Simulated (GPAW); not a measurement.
# Eigenchannels: Ge chain with a Pd atom on top of one atom

The transmission of a Ge chain with a Pd atom on top of one atom is taken apart here into eigenchannels, independent ways through the junction (PBE in GPAW, DZP basis). They are numbered by size at each energy, so that one number can stand for different waves at different energies. The atoms stand where they were built, without relaxation. Both spins are treated alike.

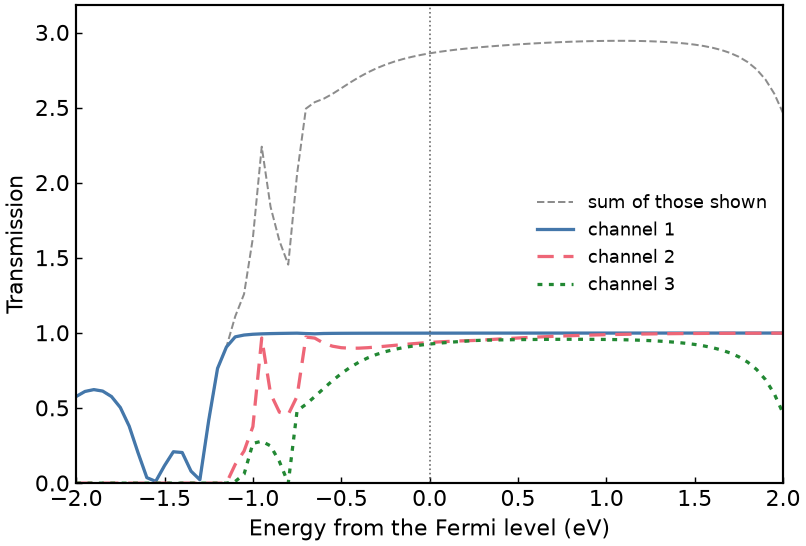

At the Fermi level channel 1, channel 2 and channel 3 pass 1.00, 0.94 and 0.93 of an electron wave for each spin. In this window channel 2 passes more than a tenth only from −1.10 eV on. The leads are straight, evenly spaced chains, which a free chain of such atoms needn't be.

Unless a measurement is named, the values are calculated.

Measured cost: 31 s on 2 threads of Arm Neoverse V2, shared host (GPAW, transmission, PBE, LCAO, Ge11Pd, 12 atoms, k-mesh 1×1×3, basis dzp, transverse mesh 1×1).
